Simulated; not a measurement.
# LaLuF2: from a guess to a relaxed structure

Aim: relax a trial structure of LaLuF2 and see where it ends.

Method: DFT PBE, scalar-relativistic, plane waves, PAW.

## Step 1: The system as given

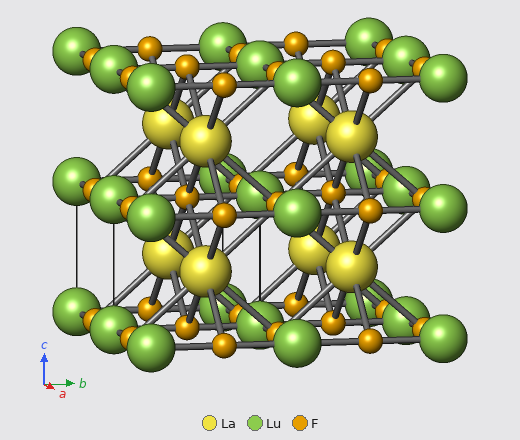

The starting structure, seen slightly off an axis (lanthanum yellow, lutetium green, fluorine amber). 2×2×2 cells are drawn. Atoms on the faces are drawn again on the opposite ones.

As a file:

```xyz
4
Lattice="4.3541 0.0000 0.0000 0.0000 4.3541 0.0000 0.0000 0.0000 3.7909" Properties=species:S:1:pos:R:3 pbc="T T T"
La    2.1770    2.1770    1.8954
Lu    0.0000    0.0000    0.0000
F     2.1770    0.0000    0.0000
F     0.0000    2.1770    0.0000
```

The cell is invented: species swapped into a database cell of SrFeO2 (P4/mmm, No. 123), with La on the Sr sites, Lu on the Fe sites and F on the O sites. The dimensions are guesses.

## Step 2: A first look at the guess

input.yaml

```yaml
crystal:
  lattice:
    - [4.35408156, 0.0, 0.0]
    - [0.0, 4.35408156, 0.0]
    - [0.0, 0.0, 3.79086449]
  atoms:
    - { symbol: La, position: [0.5, 0.5, 0.5] }
    - { symbol: Lu, position: [0.0, 0.0, 0.0] }
    - { symbol: F, position: [0.5, 0.0, 0.0] }
    - { symbol: F, position: [0.0, 0.5, 0.0] }
basis:
  ecutwfc: 420
kpoints:
  mp_grid: { grid: [4, 4, 4] }
hamiltonian:
  xc: pbe
scf:
  occupations: { method: gaussian, width: 0.1 }
  lower_state_search: "off"
output:
  forces: true
  stress: true
  eigenvalues: true
```

The run is started by

```
dft run input.yaml --threads 1 --pin off --max-ram 2560MiB --backend cpu --events-out ev --progress --plain --runs-dir out
```

Standard output, cut to the lines that bear on the results:

```text
Warning: RAYON_NUM_THREADS=1 ignored (pool sized by the plan → 1); use --threads N
[...]
Pseudopotentials: kind: paw
Pseudopotential: La, paw, valence charge 11, recommended cutoff 420 eV (normal), La.paw
Pseudopotential: Lu, paw, valence charge 25, recommended cutoff 420 eV (normal), Lu.paw
Pseudopotential: F, paw, valence charge 7, recommended cutoff 420 eV (normal), F.paw
Functional definition: PBE
[...]
Crystal: 4 atoms, lattice volume = 71.867 Å³
Basis set: ecut = 420 eV, 1413 PW (Γ), exchange–correlation on 60×60×54 points (8 copies of the dense FFT grid, shifted against one another)
Bands: 30, of which v1, the nominal top of the filled ones, is band 25 counted from 1 (24 counted from 0)
Symmetry: 16 space group operations
Space group: P4/mmm (ITA 123), of the structure as read, at distance tolerance 4.2e-5 Å
k-points: 18 of 64
[...]
SCF iter   1: F=—  HF=-22601.962870 eV  |F-HF|=—  |Δ(HF+E_count)|=         —  Δρ=7.07e-3  dr2=6.23e-2  ethr=1.77e-3  ⟨swp⟩=5.2  Hψ=2531  notcnv=0
[...]
SCF iter   9: F=-22601.950101 eV  HF=-22601.950101 eV  |F-HF|=6.39e-9  |Δ(HF+E_count)|=   3.28e-7  Δρ=7.06e-6  dr2=3.26e-8  ethr=2.00e-10  ⟨swp⟩=8.2  Hψ=3734  notcnv=0
[...]
SCF converged after 9 iterations
Free energy (F): -22601.950101 eV
[...]
E sigma→0 (E₀):  -22601.940672 eV
Entropy (-TS):   -0.018859 eV (-4.715 meV/atom)
Fermi energy:    14.651344 eV
[...]
--- Forces (eV/Å), atoms counted from 1 ---
  atom   1  La     0.00000000    -0.00000000     0.00000000
  atom   2  Lu     0.00000000     0.00000000     0.00000000
  atom   3  F      0.00000000     0.00000000     0.00000000
  atom   4  F      0.00000000     0.00000000     0.00000000
[...]
--- Stress (GPa, compression-positive) ---
       11.556043       0.000000       0.000000
        0.000000      11.556043       0.000000
        0.000000       0.000000       2.837455
  P = ⅓ Tr σ = 8.6498 GPa (86.498 kbar)
--- Band table (eV; the first three rows and the last of 18) ---
[...]
```

It took 3.2 s on 1 thread of Intel Xeon at 2.70GHz, shared host; peak memory 0.4 GiB.

The probe gives pressure 8.6 GPa, largest force 0.00 eV/Å, gap on this mesh none (metal). A cheap, loose relaxation comes first.

## Step 3: Coarse relaxation

Edit input.yaml of step 2 so:

```diff
@@ -23 +23,6 @@
   eigenvalues: true
+relax:
+  adjacent_minimum: "off"
+  f_tol: 0.04
+  max_steps: 70
+  cell: { stress_tol: 0.4 }
```

The run is started by

```
dft run input.yaml --threads 1 --pin off --max-ram 2560MiB --backend cpu --events-out ev --progress --plain --runs-dir out
```

Standard output:

```text
Warning: RAYON_NUM_THREADS=1 ignored (pool sized by the plan → 1); use --threads N
Engine: dft, x86_64-unknown-linux-gnu
Pseudopotentials: kind: paw
Pseudopotential: La, paw, valence charge 11, recommended cutoff 420 eV (normal), La.paw
Pseudopotential: Lu, paw, valence charge 25, recommended cutoff 420 eV (normal), Lu.paw
Pseudopotential: F, paw, valence charge 7, recommended cutoff 420 eV (normal), F.paw
Functional definition: PBE
  parameter kappa = 0.804
  parameter beta = 0.06672455060314922
  exchange = pbe_x(kappa = kappa, mu = beta*pi^2/3)
  correlation = pbe_c(beta = beta)
Crystal: 4 atoms, lattice volume = 71.867 Å³
Basis set: ecut = 420 eV, 1413 PW (Γ), exchange–correlation on 60×60×54 points (8 copies of the dense FFT grid, shifted against one another)
Bands: 30, of which v1, the nominal top of the filled ones, is band 25 counted from 1 (24 counted from 0)
Symmetry: 16 space group operations
Space group: P4/mmm (ITA 123), of the structure as read, at distance tolerance 4.2e-5 Å
k-points: 18 of 64
Non-local potential: La, projectors of the file, l = 0: 3, l = 1: 2, l = 2: 2, l = 3: 3
Non-local potential: Lu, projectors of the file, l = 0: 3, l = 1: 2, l = 2: 2, l = 3: 3
Non-local potential: F, projectors of the file, l = 0: 2, l = 1: 2, l = 2: 1
PAW form: soft (Blöchl's): semilocal exchange-correlation on the pseudo side does not see the compensation charge
PAW one-centre angular grid: La, 590 points (default); XC on 64 Gauss nodes
PAW one-centre angular grid: Lu, 590 points (default); XC on 64 Gauss nodes
PAW one-centre angular grid: F, 110 points (default); XC on 64 Gauss nodes
Initial density: superposition of atomic densities (neutral atoms: chi_scale 0, normalization atom), corrected by the library's trained network
Initial wavefunctions: pseudopotential atomic-orbital guess
Functional: x = pbe(κ = 0.804, μ = 0.2195149727645171), c = pbe(β = 0.06672455060314922)
SCF iter   1: F=—  HF=-22601.962870 eV  |F-HF|=—  |Δ(HF+E_count)|=         —  Δρ=7.07e-3  dr2=6.23e-2  ethr=1.77e-3  ⟨swp⟩=5.2  Hψ=2531  notcnv=0
preconditioner: auto → Kerker (q_TF=auto, 2.568 Å⁻¹)  [metal: Δε(μ)=0.029 eV  Ē_g=13.320 eV  σ=0.100 eV  W_gap=0.16  n_scr=18 (ndim 8)  ℏωp=29.7 eV  f_vac=0.000  D(μ)=4.33/eV (n_scr^D=38)]
SCF iter   2: F=—  HF=-22601.954524 eV  |F-HF|=—  |Δ(HF+E_count)|=   8.35e-3  Δρ=4.08e-3  dr2=2.18e-2  ethr=1.25e-4  ⟨swp⟩=2.3  Hψ=1226  notcnv=0  defer=4
SCF iter   3: F=—  HF=-22601.951742 eV  |F-HF|=—  |Δ(HF+E_count)|=   2.78e-3  Δρ=9.49e-4  dr2=6.43e-4  ethr=4.36e-5  ⟨swp⟩=2.4  Hψ=917  notcnv=0  defer=4
SCF iter   4: F=—  HF=-22601.951226 eV  |F-HF|=—  |Δ(HF+E_count)|=   5.16e-4  Δρ=7.05e-4  dr2=3.78e-4  ethr=1.29e-6  ⟨swp⟩=3.0  Hψ=1191  notcnv=0  defer=4
SCF iter   5: F=—  HF=-22601.951192 eV  |F-HF|=—  |Δ(HF+E_count)|=   3.42e-5  Δρ=2.49e-4  dr2=6.92e-5  ethr=7.57e-7  ⟨swp⟩=2.0  Hψ=1022  notcnv=0  defer=4
SCF iter   6: F=—  HF=-22601.950099 eV  |F-HF|=—  |Δ(HF+E_count)|=   1.09e-3  Δρ=1.20e-4  dr2=1.25e-5  ethr=1.38e-7  ⟨swp⟩=2.0  Hψ=990  notcnv=0  defer=4
SCF iter   7: F=—  HF=-22601.950102 eV  |F-HF|=—  |Δ(HF+E_count)|=   3.13e-6  Δρ=8.41e-5  dr2=4.37e-6  ethr=2.50e-8  ⟨swp⟩=2.3  Hψ=1027  notcnv=0  defer=4
SCF iter   8: F=—  HF=-22601.950101 eV  |F-HF|=—  |Δ(HF+E_count)|=   5.10e-7  Δρ=5.47e-5  dr2=1.24e-6  ethr=8.74e-9  ⟨swp⟩=2.2  Hψ=934  notcnv=0  defer=4
SCF iter   9: F=-22601.950101 eV  HF=-22601.950101 eV  |F-HF|=6.39e-9  |Δ(HF+E_count)|=   3.28e-7  Δρ=7.06e-6  dr2=3.26e-8  ethr=2.00e-10  ⟨swp⟩=8.2  Hψ=3734  notcnv=0
SCF 1 converged in 9 iterations: F = -22601.950101 eV  dr2 = 3.26e-8
relax step   1: F+E_penalty+E_count = -22601.95010086 eV  Δ(F+E_penalty+E_count) = +0.000e0 eV  max|allowed force component| = 1.474e-29 eV/Å  Δτ_max = 0.0000 Å  P = +8.650 GPa  Ω = 71.867 Å³  (9 SCF iters, dr2 threshold 1.00e-7 eV, accepted)
Crystal: 4 atoms, lattice volume = 82.186 Å³
Basis set: ecut = 420 eV, 1621 PW (Γ), exchange–correlation on 60×60×54 points (8 copies of the dense FFT grid, shifted against one another)
Initial density: handed on by an earlier stage of this run
Initial wavefunctions: those handed on with the density
iter 1 solved again at ethr=1.43e-3 eV; its pass at ethr=3.10e-3 eV (dr2=7.15e-1 eV) is discarded
SCF iter   1: F=—  HF=-22602.322404 eV  |F-HF|=—  |Δ(HF+E_count)|=         —  Δρ=2.28e-2  dr2=7.21e-1  ethr=1.43e-3  ⟨swp⟩=1.6  Hψ=4839  notcnv=0
preconditioner: auto → Kerker (q_TF=auto, 2.511 Å⁻¹)  [metal: Δε(μ)=0.044 eV  Ē_g=8.792 eV  σ=0.100 eV  W_gap=0.24  n_scr=18 (ndim 8)  ℏωp=24.6 eV  f_vac=0.000  D(μ)=4.33/eV (n_scr^D=30)]
SCF iter   2: F=—  HF=-22602.164335 eV  |F-HF|=—  |Δ(HF+E_count)|=   1.58e-1  Δρ=1.06e-2  dr2=1.55e-1  ethr=1.43e-3  ⟨swp⟩=3.3  Hψ=903  notcnv=0  defer=1
SCF iter   3: F=—  HF=-22602.123851 eV  |F-HF|=—  |Δ(HF+E_count)|=   4.05e-2  Δρ=5.31e-3  dr2=5.73e-2  ethr=3.10e-4  ⟨swp⟩=2.8  Hψ=1096  notcnv=0
SCF iter   4: F=—  HF=-22602.111500 eV  |F-HF|=—  |Δ(HF+E_count)|=   1.24e-2  Δρ=3.29e-3  dr2=1.07e-2  ethr=1.15e-4  ⟨swp⟩=3.7  Hψ=1488  notcnv=0
SCF iter   5: F=—  HF=-22602.105739 eV  |F-HF|=—  |Δ(HF+E_count)|=   5.76e-3  Δρ=1.52e-3  dr2=2.40e-3  ethr=2.14e-5  ⟨swp⟩=3.0  Hψ=1330  notcnv=0
SCF iter   6: F=—  HF=-22602.105404 eV  |F-HF|=—  |Δ(HF+E_count)|=   3.35e-4  Δρ=5.29e-4  dr2=3.74e-4  ethr=4.81e-6  ⟨swp⟩=3.5  Hψ=1461  notcnv=0
SCF iter   7: F=—  HF=-22602.105282 eV  |F-HF|=—  |Δ(HF+E_count)|=   1.22e-4  Δρ=1.50e-4  dr2=2.75e-5  ethr=7.48e-7  ⟨swp⟩=2.6  Hψ=1009  notcnv=0
SCF iter   8: F=—  HF=-22602.105281 eV  |F-HF|=—  |Δ(HF+E_count)|=   9.58e-7  Δρ=7.92e-5  dr2=4.15e-6  ethr=5.50e-8  ⟨swp⟩=3.1  Hψ=1458  notcnv=0
SCF iter   9: F=—  HF=-22602.105280 eV  |F-HF|=—  |Δ(HF+E_count)|=   1.36e-6  Δρ=2.34e-5  dr2=3.51e-7  ethr=8.00e-10  ⟨swp⟩=10.6  Hψ=4598  notcnv=0
SCF iter  10: F=-22602.105280 eV  HF=-22602.105280 eV  |F-HF|=8.40e-8  |Δ(HF+E_count)|=   1.66e-7  Δρ=7.52e-6  dr2=4.74e-8  ethr=7.02e-10  ⟨swp⟩=8.4  Hψ=2888  notcnv=0
SCF 2 converged in 10 iterations: F = -22602.105280 eV  dr2 = 4.74e-8
relax step   2: F+E_penalty+E_count = -22602.10528000 eV  Δ(F+E_penalty+E_count) = -1.552e-1 eV  max|allowed force component| = 1.674e-29 eV/Å  Δτ_max = 0.0000 Å  P = -2.035 GPa  Ω = 82.186 Å³  energy of the carried Pulay correction = -2.274e-2 eV  (10 SCF iters, dr2 threshold 4.00e-7 eV, accepted)
Crystal: 4 atoms, lattice volume = 78.694 Å³
Basis set: ecut = 420 eV, 1525 PW (Γ), exchange–correlation on 60×60×54 points (8 copies of the dense FFT grid, shifted against one another)
iter 1 solved again at ethr=1.50e-4 eV; its pass at ethr=3.10e-3 eV (dr2=7.52e-2 eV) is discarded
SCF iter   1: F=—  HF=-22602.174559 eV  |F-HF|=—  |Δ(HF+E_count)|=         —  Δρ=8.85e-3  dr2=7.67e-2  ethr=1.50e-4  ⟨swp⟩=2.1  Hψ=4558  notcnv=0
preconditioner: auto → Kerker (q_TF=auto, 2.530 Å⁻¹)  [metal: Δε(μ)=0.052 eV  Ē_g=8.847 eV  σ=0.100 eV  W_gap=0.28  n_scr=18 (ndim 8)  ℏωp=25.1 eV  f_vac=0.000  D(μ)=3.90/eV (n_scr^D=30)]
SCF iter   2: F=—  HF=-22602.157496 eV  |F-HF|=—  |Δ(HF+E_count)|=   1.71e-2  Δρ=3.81e-3  dr2=1.29e-2  ethr=1.50e-4  ⟨swp⟩=2.1  Hψ=846  notcnv=0
SCF iter   3: F=—  HF=-22602.154599 eV  |F-HF|=—  |Δ(HF+E_count)|=   2.90e-3  Δρ=1.99e-3  dr2=5.26e-3  ethr=2.58e-5  ⟨swp⟩=2.1  Hψ=926  notcnv=0
SCF iter   4: F=—  HF=-22602.153646 eV  |F-HF|=—  |Δ(HF+E_count)|=   9.52e-4  Δρ=1.09e-3  dr2=8.70e-4  ethr=1.05e-5  ⟨swp⟩=3.2  Hψ=1379  notcnv=0
SCF iter   5: F=—  HF=-22602.153140 eV  |F-HF|=—  |Δ(HF+E_count)|=   5.06e-4  Δρ=4.60e-4  dr2=1.49e-4  ethr=1.74e-6  ⟨swp⟩=3.1  Hψ=1281  notcnv=0
SCF iter   6: F=—  HF=-22602.152862 eV  |F-HF|=—  |Δ(HF+E_count)|=   2.79e-4  Δρ=2.28e-4  dr2=5.02e-5  ethr=2.98e-7  ⟨swp⟩=3.2  Hψ=1451  notcnv=0
SCF iter   7: F=—  HF=-22602.152863 eV  |F-HF|=—  |Δ(HF+E_count)|=   1.41e-6  Δρ=6.22e-5  dr2=3.12e-6  ethr=1.00e-7  ⟨swp⟩=2.4  Hψ=905  notcnv=0  defer=1
SCF iter   8: F=—  HF=-22602.152865 eV  |F-HF|=—  |Δ(HF+E_count)|=   2.27e-6  Δρ=3.48e-5  dr2=6.50e-7  ethr=6.24e-9  ⟨swp⟩=3.1  Hψ=1292  notcnv=0  defer=1
SCF iter   9: F=-22602.152865 eV  HF=-22602.152865 eV  |F-HF|=6.29e-9  |Δ(HF+E_count)|=   1.51e-7  Δρ=7.86e-6  dr2=6.30e-8  ethr=8.00e-10  ⟨swp⟩=11.0  Hψ=3565  notcnv=0
SCF 3 converged in 9 iterations: F = -22602.152865 eV  dr2 = 6.30e-8
relax step   3: F+E_penalty+E_count = -22602.15286539 eV  Δ(F+E_penalty+E_count) = -4.759e-2 eV  max|allowed force component| = 1.893e-29 eV/Å  Δτ_max = 0.0000 Å  P = -0.072 GPa  Ω = 78.694 Å³  energy of the carried Pulay correction = -1.557e-2 eV  (9 SCF iters, dr2 threshold 4.00e-7 eV, accepted)
[... 13 lines left out ...]
relax step   4: F+E_penalty+E_count = -22602.16819535 eV  Δ(F+E_penalty+E_count) = -1.533e-2 eV  max|allowed force component| = 7.583e-29 eV/Å  Δτ_max = 0.0000 Å  P = +0.400 GPa  Ω = 76.969 Å³  energy of the carried Pulay correction = -1.198e-2 eV  (8 SCF iters, dr2 threshold 4.00e-7 eV, accepted)
[... 12 lines left out ...]
relax step   5: F+E_penalty+E_count = -22602.16962108 eV  Δ(F+E_penalty+E_count) = -1.426e-3 eV  max|allowed force component| = 9.466e-30 eV/Å  Δτ_max = 0.0000 Å  P = +0.033 GPa  Ω = 76.918 Å³  energy of the carried Pulay correction = -1.193e-2 eV  (7 SCF iters, dr2 threshold 4.00e-7 eV, accepted)
[... 12 lines left out ...]
relax step   6: F+E_penalty+E_count = -22602.19768458 eV  Δ(F+E_penalty+E_count) = -2.806e-2 eV  max|allowed force component| = 1.558e-29 eV/Å  Δτ_max = 0.0000 Å  P = +0.617 GPa  Ω = 76.918 Å³  stress off target by 8.43e-1 GPa  SCF on the basis re-selected at this cell (its energy is not comparable with the rows above)  (7 SCF iters)
[... 12 lines left out ...]
relax step   7: F+E_penalty+E_count = -22602.19839461 eV  Δ(F+E_penalty+E_count) = -7.100e-4 eV  max|allowed force component| = 5.818e-30 eV/Å  Δτ_max = 0.0000 Å  P = +0.045 GPa  Ω = 77.427 Å³  energy of the carried Pulay correction = -1.101e-3 eV  (7 SCF iters, dr2 threshold 4.00e-7 eV, accepted)
iter 1 solved again at ethr=4.48e-7 eV; its pass at ethr=3.10e-3 eV (dr2=2.24e-4 eV) is discarded
SCF iter   1: F=—  HF=-22602.198744 eV  |F-HF|=—  |Δ(HF+E_count)|=         —  Δρ=7.18e-5  dr2=6.14e-7  ethr=4.48e-7  ⟨swp⟩=4.1  Hψ=4513  notcnv=0
preconditioner: auto → Kerker (q_TF=auto, 2.537 Å⁻¹)  [metal: Δε(μ)=0.039 eV  Ē_g=10.157 eV  σ=0.100 eV  W_gap=0.21  n_scr=18 (ndim 8)  ℏωp=26.4 eV  f_vac=0.000  D(μ)=3.04/eV (n_scr^D=26)]
SCF iter   2: F=—  HF=-22602.199429 eV  |F-HF|=—  |Δ(HF+E_count)|=   6.84e-4  Δρ=4.08e-5  dr2=2.49e-7  ethr=1.23e-9  ⟨swp⟩=3.4  Hψ=1497  notcnv=0
SCF iter   3: F=—  HF=-22602.199431 eV  |F-HF|=—  |Δ(HF+E_count)|=   2.49e-6  Δρ=1.72e-5  dr2=6.81e-8  ethr=4.98e-10  ⟨swp⟩=2.1  Hψ=944  notcnv=0
SCF iter   4: F=—  HF=-22602.199432 eV  |F-HF|=—  |Δ(HF+E_count)|=   6.58e-7  Δρ=8.10e-6  dr2=3.55e-8  ethr=1.36e-10  ⟨swp⟩=2.5  Hψ=1078  notcnv=0
SCF iter   5: F=—  HF=-22602.199432 eV  |F-HF|=—  |Δ(HF+E_count)|=   4.14e-9  Δρ=2.29e-6  dr2=6.24e-9  ethr=7.10e-11  ⟨swp⟩=2.0  Hψ=935  notcnv=0
SCF iter   6: F=-22602.199432 eV  HF=-22602.199432 eV  |F-HF|=3.68e-9  |Δ(HF+E_count)|=   6.43e-9  Δρ=1.54e-6  dr2=1.69e-9  ethr=5.12e-12  ⟨swp⟩=7.2  Hψ=3032  notcnv=0
SCF 8 converged in 6 iterations: F = -22602.199432 eV  dr2 = 1.69e-9
relax step   8: F+E_penalty+E_count = -22602.19943187 eV  Δ(F+E_penalty+E_count) = -1.037e-3 eV  max|allowed force component| = 9.959e-30 eV/Å  Δτ_max = 0.0000 Å  P = +0.051 GPa  Ω = 77.427 Å³  stress off target by 8.77e-2 GPa  SCF on the basis re-selected at this cell (its energy is not comparable with the rows above)  (6 SCF iters)
basis re-selected at this cell: Δ(F+E_penalty+E_count) = -1.037e-3 eV, ΔP = +0.006 GPa vs the last step (what re-selecting the basis moved, of the pressure what is left beyond the Pulay correction that the steps carried, after the strain that the cell walked since its last selection, with what the two solves' SCF thresholds leave and, on support functions, any second-order correction that the steps lacked; it is no measure of the basis error at this ecutwfc). This SCF's stress stands 8.77e-2 GPa from its target on what of the cell is left free (relax.cell.stress_tol is 4.00e-1 GPa) and its largest allowed force component is 9.96e-30 eV/Å (relax.f_tol is 4.00e-2 eV/Å): within both
SCF converged after 6 iterations
Free energy (F): -22602.199432 eV
Harris-Foulkes:  -22602.199432 eV  (|F-HF|=3.68e-9)
Internal energy: -22602.184249 eV  (E = F + TS)
E sigma→0 (E₀):  -22602.191840 eV
Entropy (-TS):   -0.015183 eV (-3.796 meV/atom)
Fermi energy:    13.371882 eV
--- Per-component energies (eV) ---
  E_band       = -85.547419
  E_kinetic    = 1024.581722
  E_local      = -9009.481635  (includes V_loc(G=0)·N_el)
  E_nonlocal   = 819.598036
  E_hartree    = 3766.274649
  E_xc         = -517.258268
  E_vxc        = -610.676237  (∫ρ·V_xc dr)
  E_paw        = -13191.287287  (= ΣΔE_a)
  E_vpaw       = 157.877392  (= ΣTr[D̂ρ^β])
  E_aug_tail   = 0.004158  (compensation charges beyond the density's cutoff)
  E_ewald      = -5494.615624
  E_smearing   = -0.015183  (= −TS)
  E_closure    = 0.000000  (closes the sum)
  Σ components = -22602.199432   (vs F -22602.199432, Δ=0.00e0)
--- Forces (eV/Å), atoms counted from 1 ---
  atom   1  La     0.00000000     0.00000000     0.00000000
  atom   2  Lu     0.00000000    -0.00000000     0.00000000
  atom   3  F     -0.00000000     0.00000000     0.00000000
  atom   4  F     -0.00000000     0.00000000     0.00000000
  max |Σ_I F_I| component: 4.34e-30 eV/Å
--- Stress (GPa, compression-positive) ---
        0.087738       0.000000       0.000000
        0.000000       0.087738       0.000000
        0.000000       0.000000      -0.023717
  P = ⅓ Tr σ = 0.0506 GPa (0.506 kbar)
--- Band table (eV; the first three rows and the last of 18) ---
  k-point 0: bands = ["-43.9965", "-20.5654", "-14.8749", "-14.8749", "-14.4309", "-13.4341", "-13.3752", "-4.2533", "-4.2533", "-3.9512", "4.9392", "4.9392", "5.2725", "5.2725", "5.4690", "5.4849", "7.3136", "7.3415", "7.3415", "7.3945", "7.4104", "7.4826", "7.4826", "9.8288", "11.7567", "12.7367", "13.5728", "14.1220", "14.1220", "14.2029"]
  k-point 1: bands = ["-43.9944", "-20.5158", "-14.8674", "-14.8674", "-14.4991", "-13.4606", "-13.3633", "-4.3291", "-4.1767", "-4.1767", "4.8077", "4.8077", "5.1005", "5.1754", "5.1754", "5.1895", "7.3073", "7.3487", "7.3487", "7.3792", "7.3893", "7.4929", "7.4929", "11.1541", "13.1007", "13.3732", "13.7678", "13.7678", "14.0634", "14.2097"]
  k-point 2: bands = ["-43.9924", "-20.4651", "-14.8600", "-14.8600", "-14.5663", "-13.4892", "-13.3514", "-4.6736", "-4.0971", "-4.0971", "4.6034", "4.6034", "4.7932", "4.9349", "5.1535", "5.1535", "7.3012", "7.3554", "7.3554", "7.3609", "7.3852", "7.5055", "7.5055", "13.1124", "13.3343", "13.3343", "13.4838", "13.9032", "14.1690", "14.3517"]
  k-point 17: bands = ["-43.9916", "-20.4531", "-15.4159", "-15.4159", "-14.5635", "-12.6169", "-12.6169", "-4.9166", "-4.2508", "-4.2508", "3.8183", "4.2685", "4.8609", "5.1984", "5.1984", "5.4902", "7.2789", "7.2789", "7.3023", "7.3121", "7.3314", "7.3581", "7.3581", "12.1976", "13.4279", "13.4279", "13.9711", "13.9811", "13.9811", "14.0950"]
--- Relaxed structure (6 steps of the walk, 6 accepted, 2 SCFs on fresh bases) ---
  F+E_penalty+E_count = -22602.19943187 eV   max|allowed force component| = 9.959e-30 eV/Å   (the final SCF, on the basis selected at the relaxed cell)
  cell:  # Å, volume = 77.4274 Å³
    - [4.5965769420103975, 2.016941268815469e-34, 0.0]
    - [2.016941268815469e-34, 4.5965769420103975, 0.0]
    - [0.0, 0.0, 3.664594136034022]
  atoms:
    - { symbol: La, position: [0.5, 0.5, 0.5] }
    - { symbol: Lu, position: [-4.5874198114865607e-35, 5.33471136269859e-36, 0.0] }
    - { symbol: F, position: [0.5, 4.10362412515277e-37, 0.0] }
    - { symbol: F, position: [8.164052206882863e-35, 0.5, 0.0] }
```

Run time: 41 s. Hardware: 1 thread of Intel Xeon at 2.70GHz, shared host; peak memory 0.43 GiB.

Relaxation path:

```csv
step,E - E(step 1) (eV/cell),largest force component (eV/Å),pressure (GPa),volume (Å³)
1,0.0000,0.0000,8.65,71.87
2,-0.1552,0.0000,-2.04,82.19
3,-0.2028,0.0000,-0.07,78.69
4,-0.2181,0.0000,0.40,76.97
5,-0.2195,0.0000,0.03,76.92
6,-0.2476,0.0000,0.62,76.92
7,-0.2483,0.0000,0.04,77.43
8,-0.2493,0.0000,0.05,77.43
```

Step 1 is the start. Steps 6, 8 each repeat the geometry before them on a plane-wave basis chosen anew, so the energy can jump there without any move.

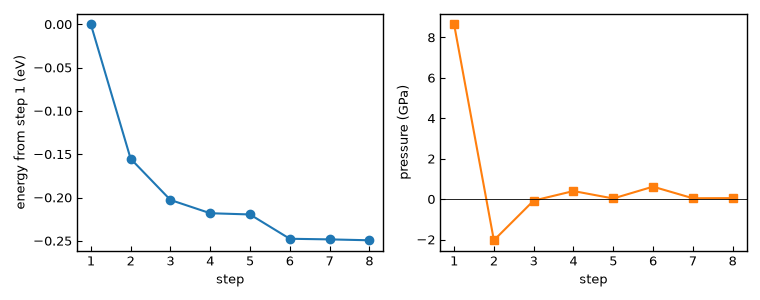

Energy and pressure along the relaxation.

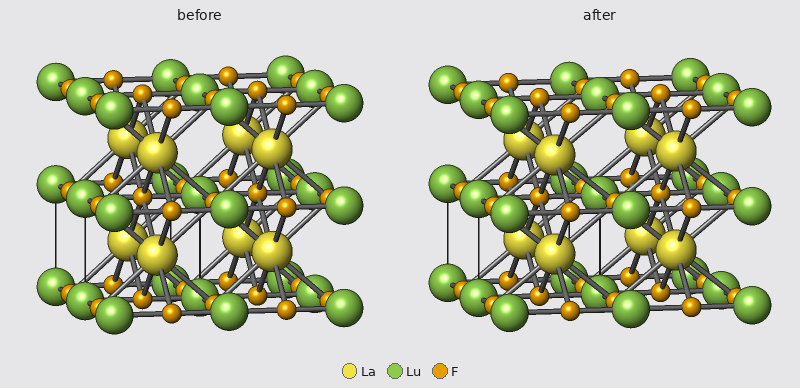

Before and after, at one scale.

|  | before | after | change |
| --- | --- | --- | --- |
| a (Å) | 4.354 | 4.597 | +5.6 % |
| b (Å) | 4.354 | 4.597 | +5.6 % |
| c (Å) | 3.791 | 3.665 | -3.3 % |
| volume (Å³/atom) | 17.97 | 19.36 | +7.7 % |
| shortest distance (Å) | 2.177 | 2.298 | +5.6 % |
| space group (0.01 Å) | P4/mmm | P4/mmm | same |

The run keeps the 16 symmetry operations of the start, so it could not have lowered the symmetry.

(Part 1 of 2 ends here.)
